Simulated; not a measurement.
**Geometry relaxation, with input and output: CH10N2Si (part 4 of 4)**

Continued. System: CH10N2Si. Method: RKS PBE0-D4/def2-TZVP. The geometry is a transition state displaced along its imaginary mode. The reaction was set up to form Si1–H8 and N2–H7 and to break Si1–N2 and H7–H8 (atoms counted from 1 in the order of the input); sticks are drawn by distance alone.

## Trajectory as extended XYZ, continued
```
14
Properties=species:S:1:pos:R:3:forces:R:3 step=45 energy=-12051.88613
Si    0.2627    1.4336    1.8381    0.0022   0.0013   0.0048
N     0.1480   -1.5006   -0.9172    0.0013   0.0038  -0.0115
C     0.0717   -0.5164   -1.9897   -0.0019  -0.0060   0.0089
H    -0.3844    2.6664    2.3649    0.0002  -0.0021  -0.0024
H     1.1577    0.9285    2.9269   -0.0010  -0.0002  -0.0017
N    -0.9349    0.3542    1.2655    0.0065   0.0012   0.0033
H     1.1078   -1.7780   -0.7542    0.0014   0.0016   0.0041
H     1.1440    1.7817    0.6892   -0.0045   0.0024   0.0001
H    -0.3597   -2.3402   -1.1653   -0.0029  -0.0015   0.0010
H    -0.9700   -0.2260   -2.1368    0.0024   0.0019  -0.0009
H     0.4740   -0.8569   -2.9523   -0.0010   0.0001  -0.0025
H     0.6138    0.3829   -1.6918    0.0013  -0.0004   0.0001
H    -1.6874    0.0749    1.8739    0.0006   0.0013  -0.0029
H    -0.6431   -0.4042    0.6487   -0.0046  -0.0034  -0.0003
14
Properties=species:S:1:pos:R:3:forces:R:3 step=46 energy=-12051.88374 accepted=F
Si    0.2387    1.4550    1.8105   -0.0018  -0.0161   0.0031
N     0.1180   -1.5223   -0.9243    0.0314  -0.1120  -0.0374
C     0.1187   -0.5014   -1.9680   -0.0263   0.0819   0.0274
H    -0.4438    2.6565    2.3686    0.0194  -0.0274  -0.0073
H     1.2059    0.9887    2.8590   -0.0404   0.0222  -0.0450
N    -0.9349    0.3203    1.2888   -0.0265  -0.0171   0.0828
H     1.0554   -1.8839   -0.7711   -0.1670   0.0684  -0.0461
H     1.0520    1.8489    0.6231   -0.0367  -0.0196   0.0444
H    -0.4617   -2.3127   -1.1932    0.1152   0.1502   0.0353
H    -0.8991   -0.1134   -2.0977    0.1713  -0.0742   0.0366
H     0.4821   -0.8513   -2.9440   -0.0177   0.0351   0.0278
H     0.7445    0.3421   -1.6511   -0.1064  -0.1496  -0.0438
H    -1.6426    0.0016    1.9356    0.0979   0.0539  -0.0830
H    -0.6328   -0.4280    0.6638   -0.0124   0.0043   0.0053
14
Properties=species:S:1:pos:R:3:forces:R:3 step=47 energy=-12051.86062 accepted=F
Si    0.2744    1.4438    1.8690   -0.1756  -0.1795  -0.3750
N     0.1606   -1.5163   -0.9547   -0.0765  -0.3659   0.5561
C     0.0747   -0.5304   -1.9995    0.1406   0.3110  -0.3434
H    -0.3859    2.6720    2.3611   -0.0314   0.1200   0.1756
H     1.1643    0.9171    2.9367    0.1245   0.0431   0.1314
N    -0.9173    0.3605    1.2955   -0.0025  -0.2419  -0.2728
H     1.1181   -1.7813   -0.7458   -0.1990   0.0256  -0.1345
H     1.1079    1.7987    0.6929    0.1599   0.0154   0.0045
H    -0.3663   -2.3575   -1.1643    0.1626   0.1355  -0.0439
H    -0.9617   -0.2226   -2.1441   -0.0640  -0.0465   0.0387
H     0.4681   -0.8534   -2.9734    0.0118   0.0264  -0.0031
H     0.6201    0.3669   -1.6918   -0.0094  -0.0555  -0.0495
H    -1.6853    0.0886    1.8804   -0.1350  -0.0114   0.1370
H    -0.6716   -0.3860    0.6381    0.0940   0.2237   0.1788
14
Properties=species:S:1:pos:R:3:forces:R:3 step=49 energy=-12051.88640
Si    0.2555    1.4411    1.8291   -0.0017  -0.0042   0.0012
N     0.1362   -1.5085   -0.9195    0.0020  -0.0097   0.0095
C     0.0896   -0.5142   -1.9833   -0.0026   0.0127  -0.0072
H    -0.4062    2.6541    2.3833    0.0033  -0.0053  -0.0026
H     1.1861    0.9428    2.8914   -0.0046   0.0038  -0.0054
N    -0.9341    0.3438    1.2739    0.0025   0.0000   0.0010
H     1.0879   -1.8107   -0.7522   -0.0090  -0.0002  -0.0056
H     1.1030    1.8199    0.6644   -0.0051   0.0001   0.0061
H    -0.3923   -2.3331   -1.1752    0.0060   0.0079   0.0013
H    -0.9421   -0.1861   -2.1242    0.0105  -0.0047   0.0014
H     0.4763   -0.8601   -2.9506   -0.0012   0.0020   0.0029
H     0.6637    0.3639   -1.6808   -0.0048  -0.0097  -0.0017
H    -1.6792    0.0600    1.8892    0.0037   0.0047   0.0027
H    -0.6440   -0.4131    0.6546    0.0010   0.0025  -0.0036
14
Properties=species:S:1:pos:R:3:forces:R:3 step=50 energy=-12051.88638 accepted=F
Si    0.2461    1.4505    1.8208   -0.0004  -0.0027   0.0002
N     0.1245   -1.5172   -0.9219    0.0109  -0.0303  -0.0029
C     0.1081   -0.5111   -1.9766   -0.0093   0.0279   0.0019
H    -0.4292    2.6469    2.3951    0.0075  -0.0109  -0.0035
H     1.2069    0.9640    2.8626   -0.0141   0.0082  -0.0170
N    -0.9335    0.3335    1.2820   -0.0008  -0.0011   0.0122
H     1.0669   -1.8525   -0.7595   -0.0476   0.0152  -0.0147
H     1.0640    1.8548    0.6423   -0.0143  -0.0082   0.0190
H    -0.4319   -2.3224   -1.1842    0.0299   0.0429   0.0081
H    -0.9132   -0.1456   -2.1107    0.0491  -0.0214   0.0100
H     0.4792   -0.8619   -2.9485   -0.0047   0.0097   0.0089
H     0.7144    0.3446   -1.6683   -0.0288  -0.0432  -0.0120
H    -1.6616    0.0336    1.9110    0.0243   0.0128  -0.0151
H    -0.6405   -0.4172    0.6562   -0.0019   0.0010   0.0048
14
Properties=species:S:1:pos:R:3:forces:R:3 step=51 energy=-12051.88652
Si    0.2506    1.4458    1.8261   -0.0010  -0.0006  -0.0021
N     0.1307   -1.5121   -0.9204    0.0047  -0.0101  -0.0004
C     0.0986   -0.5131   -1.9809   -0.0026   0.0070   0.0006
H    -0.4176    2.6509    2.3895    0.0017  -0.0043   0.0001
H     1.1953    0.9534    2.8786   -0.0047   0.0028  -0.0053
N    -0.9336    0.3391    1.2777    0.0029   0.0003   0.0033
H     1.0776   -1.8317   -0.7575   -0.0127   0.0028  -0.0035
H     1.0839    1.8374    0.6554   -0.0041  -0.0020   0.0060
H    -0.4124   -2.3266   -1.1785    0.0066   0.0111   0.0024
H    -0.9277   -0.1674   -2.1183    0.0097  -0.0041   0.0015
H     0.4775   -0.8621   -2.9501   -0.0006   0.0016   0.0015
H     0.6881    0.3540   -1.6764   -0.0049  -0.0088  -0.0024
H    -1.6696    0.0466    1.9000    0.0062   0.0040  -0.0023
H    -0.6412   -0.4142    0.6550   -0.0011   0.0004   0.0005
14
Properties=species:S:1:pos:R:3:forces:R:3 step=52 energy=-12051.88650 accepted=F
Si    0.2397    1.4575    1.8184    0.0035  -0.0101  -0.0013
N     0.1173   -1.5199   -0.9237    0.0166  -0.0434  -0.0076
C     0.1198   -0.5112   -1.9763   -0.0080   0.0247   0.0097
H    -0.4455    2.6405    2.4081    0.0067  -0.0062  -0.0053
H     1.2186    0.9776    2.8458   -0.0090   0.0078  -0.0096
N    -0.9309    0.3275    1.2877   -0.0030  -0.0009   0.0093
H     1.0527   -1.8770   -0.7662   -0.0550   0.0203  -0.0136
H     1.0397    1.8783    0.6337   -0.0147  -0.0035   0.0164
H    -0.4579   -2.3118   -1.1864    0.0341   0.0474   0.0097
H    -0.8936   -0.1234   -2.1060    0.0439  -0.0192   0.0083
H     0.4800   -0.8679   -2.9500   -0.0037   0.0090   0.0069
H     0.7457    0.3301   -1.6679   -0.0281  -0.0393  -0.0129
H    -1.6502    0.0203    1.9231    0.0191   0.0096  -0.0136
H    -0.6352   -0.4205    0.6598   -0.0023   0.0037   0.0035
14
Properties=species:S:1:pos:R:3:forces:R:3 step=53 energy=-12051.88661
Si    0.2460    1.4511    1.8233   -0.0012   0.0023  -0.0019
N     0.1247   -1.5162   -0.9218    0.0040  -0.0069  -0.0034
C     0.1080   -0.5130   -1.9788   -0.0034   0.0075   0.0028
H    -0.4302    2.6452    2.4002    0.0013  -0.0038  -0.0003
H     1.2066    0.9638    2.8636   -0.0037   0.0014  -0.0051
N    -0.9319    0.3346    1.2814    0.0044   0.0020   0.0007
H     1.0662   -1.8527   -0.7618   -0.0101   0.0030  -0.0020
H     1.0632    1.8588    0.6467   -0.0037  -0.0030   0.0061
H    -0.4326   -2.3203   -1.1820    0.0047   0.0093   0.0019
H    -0.9124   -0.1485   -2.1124    0.0113  -0.0046   0.0014
H     0.4784   -0.8653   -2.9501   -0.0008   0.0016   0.0020
H     0.7137    0.3424   -1.6727   -0.0062  -0.0098  -0.0032
H    -1.6610    0.0357    1.9087    0.0035   0.0020  -0.0008
H    -0.6384   -0.4158    0.6557   -0.0003  -0.0010   0.0018
14
Properties=species:S:1:pos:R:3:forces:R:3 step=54 energy=-12051.88667
Si    0.2396    1.4585    1.8201    0.0049  -0.0030  -0.0010
N     0.1161   -1.5203   -0.9240    0.0095  -0.0160  -0.0075
C     0.1200   -0.5126   -1.9773   -0.0055   0.0100   0.0084
H    -0.4476    2.6388    2.4123    0.0041  -0.0055  -0.0028
H     1.2202    0.9785    2.8452   -0.0061   0.0047  -0.0037
N    -0.9288    0.3278    1.2871   -0.0004   0.0023   0.0055
H     1.0502   -1.8786   -0.7670   -0.0218   0.0082  -0.0055
H     1.0380    1.8840    0.6367   -0.0079  -0.0012   0.0073
H    -0.4597   -2.3109   -1.1867    0.0126   0.0196   0.0042
H    -0.8924   -0.1245   -2.1073    0.0207  -0.0087   0.0034
H     0.4804   -0.8697   -2.9506   -0.0019   0.0034   0.0034
H     0.7459    0.3278   -1.6693   -0.0125  -0.0178  -0.0054
H    -1.6495    0.0215    1.9206    0.0069   0.0032  -0.0040
H    -0.6322   -0.4205    0.6603   -0.0025   0.0008  -0.0023
14
Properties=species:S:1:pos:R:3:forces:R:3 step=55 energy=-12051.88668
Si    0.2374    1.4609    1.8181   -0.0013   0.0030   0.0011
N     0.1148   -1.5236   -0.9244    0.0070  -0.0165  -0.0102
C     0.1249   -0.5127   -1.9746   -0.0040   0.0087   0.0069
H    -0.4528    2.6357    2.4180    0.0030  -0.0037  -0.0020
H     1.2250    0.9833    2.8376   -0.0036   0.0020  -0.0071
N    -0.9288    0.3268    1.2878   -0.0007   0.0002   0.0008
H     1.0461   -1.8915   -0.7718   -0.0253   0.0108  -0.0035
H     1.0264    1.8957    0.6319   -0.0050  -0.0045   0.0081
H    -0.4694   -2.3078   -1.1879    0.0147   0.0210   0.0051
H    -0.8844   -0.1149   -2.1003    0.0209  -0.0087   0.0032
H     0.4790   -0.8701   -2.9501   -0.0020   0.0043   0.0032
H     0.7594    0.3210   -1.6659   -0.0128  -0.0177  -0.0060
H    -1.6447    0.0156    1.9246    0.0086   0.0029  -0.0067
H    -0.6328   -0.4185    0.6570    0.0004  -0.0019   0.0071
14
Properties=species:S:1:pos:R:3:forces:R:3 step=56 energy=-12051.88673
Si    0.2365    1.4616    1.8179   -0.0011   0.0044  -0.0012
N     0.1131   -1.5234   -0.9250    0.0073  -0.0152  -0.0097
C     0.1263   -0.5123   -1.9748   -0.0033   0.0065   0.0082
H    -0.4550    2.6359    2.4166    0.0002  -0.0025  -0.0004
H     1.2255    0.9871    2.8371   -0.0016   0.0003  -0.0045
N    -0.9278    0.3248    1.2890   -0.0003  -0.0009   0.0046
H     1.0430   -1.8943   -0.7727   -0.0184   0.0079  -0.0024
H     1.0237    1.8967    0.6309   -0.0018  -0.0036   0.0051
H    -0.4735   -2.3054   -1.1889    0.0102   0.0149   0.0047
H    -0.8815   -0.1116   -2.1004    0.0132  -0.0052   0.0018
H     0.4794   -0.8702   -2.9505   -0.0010   0.0020   0.0021
H     0.7631    0.3192   -1.6657   -0.0080  -0.0109  -0.0046
H    -1.6426    0.0130    1.9267    0.0068   0.0023  -0.0055
H    -0.6300   -0.4212    0.6599   -0.0022  -0.0001   0.0018
14
Properties=species:S:1:pos:R:3:forces:R:3 step=57 energy=-12051.88676
Si    0.2341    1.4639    1.8165    0.0016  -0.0017  -0.0021
N     0.1106   -1.5246   -0.9258    0.0045  -0.0089  -0.0077
C     0.1299   -0.5117   -1.9736   -0.0014   0.0012   0.0065
H    -0.4603    2.6351    2.4175   -0.0003  -0.0005  -0.0003
H     1.2283    0.9927    2.8319   -0.0007   0.0001   0.0012
N    -0.9269    0.3223    1.2908    0.0006  -0.0004   0.0036
H     1.0378   -1.9023   -0.7753   -0.0080   0.0041   0.0000
H     1.0170    1.9009    0.6277   -0.0017   0.0012   0.0002
H    -0.4816   -2.3017   -1.1908    0.0039   0.0065   0.0031
H    -0.8751   -0.1041   -2.0974    0.0033  -0.0008   0.0002
H     0.4796   -0.8699   -2.9503    0.0000   0.0002   0.0003
H     0.7724    0.3146   -1.6635   -0.0017  -0.0027  -0.0020
H    -1.6381    0.0076    1.9308    0.0030   0.0010  -0.0032
H    -0.6275   -0.4230    0.6616   -0.0031   0.0004   0.0002
14
Properties=species:S:1:pos:R:3:forces:R:3 step=59 energy=-12051.88680
Si    0.2254    1.4723    1.8089   -0.0024  -0.0017  -0.0010
N     0.0997   -1.5314   -0.9291    0.0003  -0.0076  -0.0049
C     0.1470   -0.5095   -1.9671   -0.0006   0.0016   0.0032
H    -0.4814    2.6277    2.4261    0.0018  -0.0016   0.0002
H     1.2447    1.0155    2.8061   -0.0024   0.0016  -0.0021
N    -0.9239    0.3117    1.2985    0.0028   0.0002   0.0048
H     1.0151   -1.9393   -0.7846   -0.0097   0.0061  -0.0022
H     0.9800    1.9295    0.6095   -0.0019  -0.0014   0.0019
H    -0.5176   -2.2871   -1.1993    0.0082   0.0095   0.0030
H    -0.8451   -0.0690   -2.0829    0.0088  -0.0039   0.0021
H     0.4814   -0.8694   -2.9486   -0.0010   0.0027   0.0013
H     0.8169    0.2933   -1.6525   -0.0057  -0.0081  -0.0021
H    -1.6198   -0.0148    1.9496    0.0030   0.0025  -0.0038
H    -0.6223   -0.4296    0.6656   -0.0012   0.0004  -0.0001
14
Properties=species:S:1:pos:R:3:forces:R:3 step=60 energy=-12051.88681
Si    0.2253    1.4722    1.8083   -0.0038  -0.0022  -0.0002
N     0.0996   -1.5315   -0.9290   -0.0013   0.0013  -0.0033
C     0.1474   -0.5093   -1.9667    0.0002  -0.0029   0.0024
H    -0.4812    2.6275    2.4260    0.0003  -0.0001  -0.0002
H     1.2448    1.0159    2.8053   -0.0003   0.0003  -0.0018
N    -0.9241    0.3114    1.2986    0.0049   0.0015   0.0021
H     1.0147   -1.9395   -0.7847   -0.0002   0.0016   0.0002
H     0.9790    1.9294    0.6084   -0.0004  -0.0007   0.0009
H    -0.5177   -2.2867   -1.1995    0.0007   0.0008   0.0004
H    -0.8443   -0.0683   -2.0820    0.0010  -0.0003   0.0005
H     0.4813   -0.8688   -2.9484   -0.0002   0.0008  -0.0003
H     0.8176    0.2927   -1.6518   -0.0002  -0.0013   0.0000
H    -1.6196   -0.0151    1.9499   -0.0003   0.0010  -0.0006
H    -0.6227   -0.4298    0.6655   -0.0004   0.0003  -0.0001
14
Properties=species:S:1:pos:R:3:forces:R:3 step=61 energy=-12051.88681
Si    0.2243    1.4729    1.8073   -0.0029  -0.0023  -0.0012
N     0.0983   -1.5322   -0.9294   -0.0011   0.0022  -0.0014
C     0.1492   -0.5090   -1.9658    0.0002  -0.0020   0.0013
H    -0.4830    2.6266    2.4268    0.0003  -0.0002   0.0001
H     1.2469    1.0181    2.8019   -0.0001   0.0002  -0.0006
N    -0.9238    0.3101    1.2996    0.0040   0.0015   0.0018
H     1.0122   -1.9427   -0.7851    0.0013   0.0002   0.0005
H     0.9748    1.9318    0.6061   -0.0001   0.0000   0.0003
H    -0.5210   -2.2853   -1.2007   -0.0006  -0.0010  -0.0002
H    -0.8410   -0.0646   -2.0803   -0.0002   0.0004   0.0000
H     0.4817   -0.8684   -2.9480   -0.0001   0.0002  -0.0003
H     0.8221    0.2904   -1.6502    0.0005   0.0001   0.0001
H    -1.6180   -0.0171    1.9519   -0.0008   0.0005  -0.0002
H    -0.6225   -0.4307    0.6660   -0.0003   0.0002  -0.0001
14
Properties=species:S:1:pos:R:3:forces:R:3 step=62 energy=-12051.88681
Si    0.2224    1.4743    1.8051   -0.0010  -0.0016  -0.0004
N     0.0955   -1.5333   -0.9300   -0.0001   0.0004   0.0011
C     0.1532   -0.5084   -1.9642   -0.0002   0.0014  -0.0002
H    -0.4869    2.6244    2.4290   -0.0001  -0.0001  -0.0006
H     1.2514    1.0230    2.7944    0.0003  -0.0001  -0.0002
N    -0.9233    0.3072    1.3018    0.0014   0.0009   0.0016
H     1.0068   -1.9494   -0.7857    0.0002  -0.0006  -0.0002
H     0.9656    1.9373    0.6009   -0.0004   0.0003   0.0004
H    -0.5282   -2.2822   -1.2031    0.0001  -0.0007  -0.0004
H    -0.8338   -0.0564   -2.0771    0.0006  -0.0001  -0.0001
H     0.4825   -0.8679   -2.9475   -0.0001  -0.0002   0.0002
H     0.8322    0.2854   -1.6472   -0.0004  -0.0004  -0.0003
H    -1.6148   -0.0213    1.9563   -0.0003   0.0004  -0.0003
H    -0.6223   -0.4329    0.6674    0.0000   0.0005  -0.0006
14
Properties=species:S:1:pos:R:3:forces:R:3 step=63 energy=-12051.88681
Si    0.2217    1.4748    1.8044   -0.0004   0.0002  -0.0015
N     0.0947   -1.5340   -0.9302   -0.0002   0.0000   0.0015
C     0.1547   -0.5082   -1.9634    0.0000   0.0016  -0.0012
H    -0.4883    2.6235    2.4302    0.0002  -0.0003   0.0006
H     1.2535    1.0243    2.7913   -0.0003   0.0001   0.0001
N    -0.9232    0.3065    1.3026    0.0002   0.0000   0.0005
H     1.0051   -1.9522   -0.7861   -0.0005  -0.0004  -0.0002
H     0.9618    1.9400    0.5992    0.0001  -0.0001   0.0002
H    -0.5306   -2.2813   -1.2040    0.0005  -0.0001  -0.0003
H    -0.8311   -0.0534   -2.0755    0.0006  -0.0003   0.0000
H     0.4826   -0.8678   -2.9472   -0.0001  -0.0001   0.0002
H     0.8361    0.2833   -1.6461   -0.0005  -0.0004  -0.0002
H    -1.6138   -0.0228    1.9577    0.0001   0.0001  -0.0006
H    -0.6227   -0.4330    0.6672    0.0003  -0.0001   0.0009
```

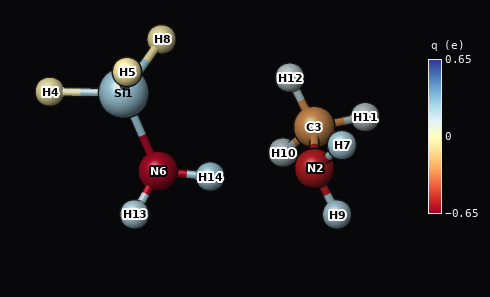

Figure 1. Mulliken charges, as the colour of each atom (ball-and-stick view, seen at a tilt; atoms are numbered from 1 in the order of the input; Mulliken charges depend strongly on the basis). By element: Si +0.27, N −0.62 to −0.56, C −0.27 and H −0.07 to +0.26 e.

The run was set up as follows.

## Input
```yaml
crystal:
  periodic: [false, false, false]
  atoms:
    - {symbol: Si, position_ang: [0.391034, 0.465960, 1.110419]}
    - {symbol: N, position_ang: [0.628275, -0.604487, -0.520367]}
    - {symbol: C, position_ang: [-0.111850, -0.210256, -1.719065]}
    - {symbol: H, position_ang: [0.190630, 1.911068, 0.798896]}
    - {symbol: H, position_ang: [0.854389, -0.354164, 2.279851]}
    - {symbol: N, position_ang: [-1.351536, 0.149565, 1.299972]}
    - {symbol: H, position_ang: [1.506189, -0.305520, -0.400735]}
    - {symbol: H, position_ang: [2.030642, 0.731506, 0.768496]}
    - {symbol: H, position_ang: [0.576785, -1.603254, -0.333150]}
    - {symbol: H, position_ang: [-1.180814, -0.283790, -1.514293]}
    - {symbol: H, position_ang: [0.162925, -0.839216, -2.565294]}
    - {symbol: H, position_ang: [0.133287, 0.823508, -1.950433]}
    - {symbol: H, position_ang: [-2.055579, 0.779713, 0.998305]}
    - {symbol: H, position_ang: [-1.774176, -0.660731, 1.747498]}
basis:
  gaussian: {orbitals: def2-TZVP}
hamiltonian: {xc: pbe0, dispersion: d4}
relax: {f_tol: 0.005, max_steps: 200}
```

Launched with:
```bash
dft run in.yaml --threads 8 --pin off --events-out ev --progress --plain --max-ram 19148MiB
```

## Results in brief

```tsv
quantity	value
outcome	converged
total energy	−12051.8869 eV
mean-field energy	−12051.7098 eV
dispersion energy	−0.1770 eV
SCF solution under orbital rotations	stable
largest force (length of the vector) at the end	0.002 eV/Å
dipole moment	3.03 D
hardware	8 threads of Arm Neoverse V2, 23 GiB of memory available, shared host
wall time	79 s (CPU time 9 min)
peak memory	0.5 GiB
```
